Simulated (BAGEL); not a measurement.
# SiNH3Cl (SMILES [NH][SiH2]Cl): UHF/3-21G (density fitting with qzvpp-jkfit)

What is the vertical ionisation energy of SiNH3Cl at UHF/3-21G (density fitting with qzvpp-jkfit)? 

Program for the calculation: BAGEL 1.2.2.

2 further runs of the same task are left out: 1 that didn't finish, 1 set aside as unsound or not needed.

## Step 1: Starting point

SiNH3Cl has 6 atoms, charge 0, and is taken as a doublet. As SMILES, `[NH][SiH2]Cl`. Geometry: relaxed at PBE0-D4/def2-TZVP. This is one conformer, not always the lowest.

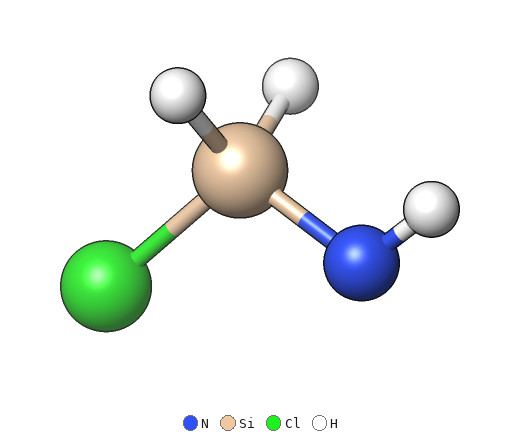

The structure, seen from a chosen angle (nitrogen blue, silicon light orange, chlorine green, hydrogen white).

## Step 2: The energy at UHF/3-21G (density fitting with qzvpp-jkfit)

input.json reads:

```json
{ "bagel": [

{
  "title": "molecule",
  "basis": "3-21g",
  "df_basis": "qzvpp-jkfit",
  "angstrom": true,
  "geometry": [
    { "atom": "N", "xyz": [      -1.120700,      -0.619300,      -0.515800 ] },
    { "atom": "Si", "xyz": [       0.327700,       0.083100,       0.143100 ] },
    { "atom": "Cl", "xyz": [       1.532200,      -1.405400,       0.854900 ] },
    { "atom": "H", "xyz": [      -1.761400,       0.086800,      -0.887700 ] },
    { "atom": "H", "xyz": [       1.072900,       0.808700,      -0.916500 ] },
    { "atom": "H", "xyz": [      -0.008600,       0.982100,       1.275900 ] }
  ]
},

{
  "title": "uhf",
  "nopen": 1
},

{
  "title": "print",
  "file": "orbitals.molden",
  "orbitals": true
}

]}
```

Launch:

```
$ BAGEL_NUM_THREADS=1 BAGEL input.json > input.out
```

The log of the run:

```text
* using 1 threads per process

  ===============================================================
  ===============================================================

  *** Geometry ***

  { "atom" : "N", "xyz" : [     -2.117816,     -1.170307,     -0.974721 ] },
  { "atom" : "Si", "xyz" : [      0.619263,      0.157036,      0.270420 ] },
  { "atom" : "Cl", "xyz" : [      2.895438,     -2.655821,      1.615527 ] },
  { "atom" : "H", "xyz" : [     -3.328564,      0.164028,     -1.677510 ] },
  { "atom" : "H", "xyz" : [      2.027487,      1.528222,     -1.731934 ] },
  { "atom" : "H", "xyz" : [     -0.016252,      1.855900,      2.411102 ] },

  Number of auxiliary basis functions:      387

  Since a DF basis is specified, we compute 2- and 3-index integrals:
    o Being stored without compression. Storage requirement is 0.005 GB

  Number of basis functions:       41
  Number of electrons      :       41

    * METHOD: MOLECULE                             0.10

  *** Open-shell HF ***

  === Nuclear Repulsion ===
   140.5203180111

      * DIIS with orbital gradients will be used.

  === UHF iteration (3-21g) ===
      0       -800.38506693          0.05414012           0.04
      1       -800.51680405          0.03275386           0.03
      2       -800.56101368          0.01763398           0.03
      3       -800.57295724          0.00237071           0.03
      4       -800.57422715          0.00040710           0.03
      5       -800.57433441          0.00012662           0.03
      6       -800.57437457          0.00004523           0.03
      7       -800.57439128          0.00001687           0.03
      8       -800.57439606          0.00000968           0.04
      9       -800.57439802          0.00000346           0.03
     10       -800.57439809          0.00000112           0.03
     11       -800.57439811          0.00000024           0.04
     12       -800.57439811          0.00000008           0.04
     13       -800.57439811          0.00000005           0.04
     14       -800.57439811          0.00000002           0.04
     15       -800.57439811          0.00000001           0.04
    * SCF iteration converged.

    * S^2 (UHF) is 0.7576

    * Permanent dipole moment:
           (    0.634173,    -1.507191,     0.431970) a.u.

    * METHOD: UHF                                  0.64

    * METHOD: PRINT                                0.01

  ===============================================================
```

Wall time 0.87 s (1 thread of Arm Neoverse V1, shared host).

## Step 3: The singlet cation, same level

input.json reads:

```json
{ "bagel" : [

{
  "title" : "molecule",
  "basis" : "3-21g",
  "df_basis" : "qzvpp-jkfit",
  "angstrom" : true,
  "geometry" : [
    { "atom" : "N", "xyz" : [      -1.120700,      -0.619300,      -0.515800 ] },
    { "atom" : "Si", "xyz" : [       0.327700,       0.083100,       0.143100 ] },
    { "atom" : "Cl", "xyz" : [       1.532200,      -1.405400,       0.854900 ] },
    { "atom" : "H", "xyz" : [      -1.761400,       0.086800,      -0.887700 ] },
    { "atom" : "H", "xyz" : [       1.072900,       0.808700,      -0.916500 ] },
    { "atom" : "H", "xyz" : [      -0.008600,       0.982100,       1.275900 ] }
  ]
},

{ "title" : "hf", "charge" : 1 },

{ "title" : "print", "file" : "orbitals.molden", "orbitals" : true }

]}
```

Launch:

```
$ BAGEL_NUM_THREADS=1 BAGEL input.json > input.out
```

The log of the run:

```text
* using 1 threads per process

  ===============================================================
  ===============================================================

  *** Geometry ***

  { "atom" : "N", "xyz" : [     -2.117816,     -1.170307,     -0.974721 ] },
  { "atom" : "Si", "xyz" : [      0.619263,      0.157036,      0.270420 ] },
  { "atom" : "Cl", "xyz" : [      2.895438,     -2.655821,      1.615527 ] },
  { "atom" : "H", "xyz" : [     -3.328564,      0.164028,     -1.677510 ] },
  { "atom" : "H", "xyz" : [      2.027487,      1.528222,     -1.731934 ] },
  { "atom" : "H", "xyz" : [     -0.016252,      1.855900,      2.411102 ] },

  Number of auxiliary basis functions:      387

  Since a DF basis is specified, we compute 2- and 3-index integrals:
    o Being stored without compression. Storage requirement is 0.005 GB

  Number of basis functions:       41
  Number of electrons      :       41

    * METHOD: MOLECULE                             0.10

  *** RHF ***

  === Nuclear Repulsion ===
   140.5203180111

      * DIIS with orbital gradients will be used.

  === RHF iteration (3-21g) ===
      0       -800.00198779          0.02180965           0.02
      1       -800.11220225          0.01281122           0.02
      2       -800.14163366          0.00360933           0.02
      3       -800.14851347          0.00145538           0.02
      4       -800.14989797          0.00049030           0.02
      5       -800.15007504          0.00010751           0.02
      6       -800.15008585          0.00003837           0.02
      7       -800.15008719          0.00001163           0.02
      8       -800.15008731          0.00000451           0.02
      9       -800.15008733          0.00000081           0.02
     10       -800.15008733          0.00000033           0.02
     11       -800.15008733          0.00000013           0.02
     12       -800.15008733          0.00000005           0.02
     13       -800.15008733          0.00000001           0.02
     14       -800.15008733          0.00000001           0.02
    * SCF iteration converged.

    * Permanent dipole moment:
           (    2.551526,    -2.148677,     1.428454) a.u.

    * METHOD: HF                                   0.33

    * METHOD: PRINT                                0.00

  ===============================================================
```

It took 0.56 s on 1 thread of Arm Neoverse V1, shared host.

## Step 4: Results

Level: UHF/3-21G (density fitting with qzvpp-jkfit).

```
                                          quantity          value
                     doublet SiNH3Cl: total energy  -800.57440 Eh
                    doublet SiNH3Cl: dipole moment         4.30 D
                             doublet SiNH3Cl: ⟨S²⟩          0.758
                      singlet cation: total energy  -800.15009 Eh
                       singlet cation: HOMO energy      -17.48 eV
                       singlet cation: LUMO energy       -9.38 eV
                     singlet cation: HOMO–LUMO gap        8.10 eV
vertical ionisation energy (to the singlet cation)      11.546 eV
```

In words: Removing an electron at fixed nuclei costs 11.55 eV (266 kcal/mol). Only the singlet of the ionised species was computed; a triplet could lie lower.
